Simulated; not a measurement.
# States layer by layer in Ca/Ni(100)

The density of states of Ca/Ni(100), projected onto the atoms of each layer (PBE, 6 × 6 k-points in the plane). Symbols along the top name the layers, the dashed line is the Fermi level. The brightest or darkest 1 % of values share one colour.

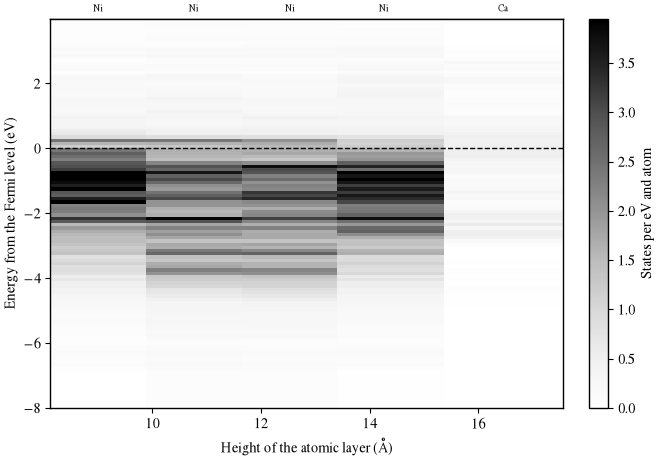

The filled Ca states in this window gather around −2.4 eV: 43 % of them lie within 0.75 eV of it. Within 1 eV of the Fermi level the Ni layer at 9.0 Å has the most states, 2.03 per eV and atom, and the Ca layer at 16.5 Å the fewest, 0.36. There is one Ca atom to 12.4 Å² of surface. Ca sits on the upper face alone, in hollows; whether it would rather sit elsewhere isn't told here. The lower face is bare.

Values given without a source come from calculations.

Run time: 13 min on 4 threads of Arm Neoverse V1, shared host (relaxation of atoms and DOS, PBE, spin-polarised, CaNi8, 18 atoms, k-mesh 6×6×1, cutoff 420 eV).
